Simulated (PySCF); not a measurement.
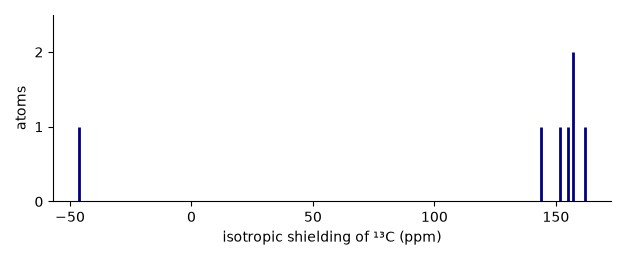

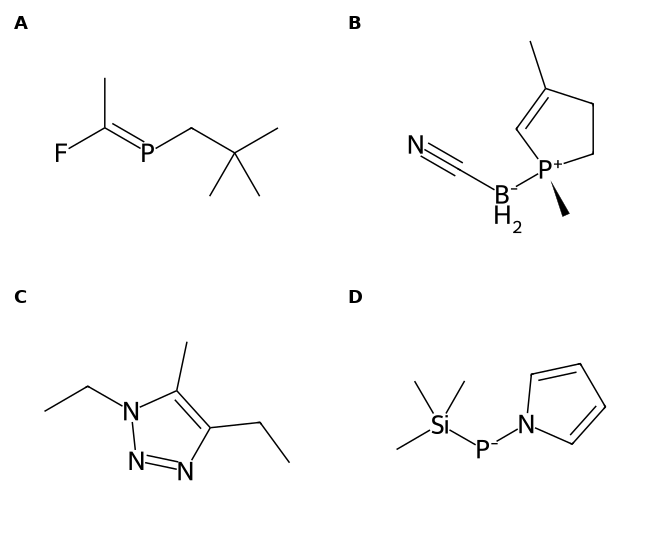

The sticks are computed shieldings of one of the molecules, for one fixed geometry (GFN2-xTB) with near-equal lines merged to their mean. Low shielding means a high chemical shift. Method: GIAO PBE0/pcSseg-1 NMR shielding, non-relativistic, gas phase (PySCF 2.14.0).

Which molecule gives this pattern?

Answer. A, `C/C(F)=P\CC(C)(C)C`. Its 7 C atoms give lines at −46.5, 143.8, 151.6, 154.9, 156.9 (2 atoms), 162.1 ppm.

The geometry is semi-empirical. Around B, P, Si such bond lengths and angles can be off by a tenth of an ångström or more and by several degrees, and values that hang on the shape move with them.

Cost: 4 timed runs behind this (PBE0/pcSseg-1 NMR shielding; inputs of 23 atoms) took 2.4 to 2.6 min of wall time each, on one thread (processor not recorded).
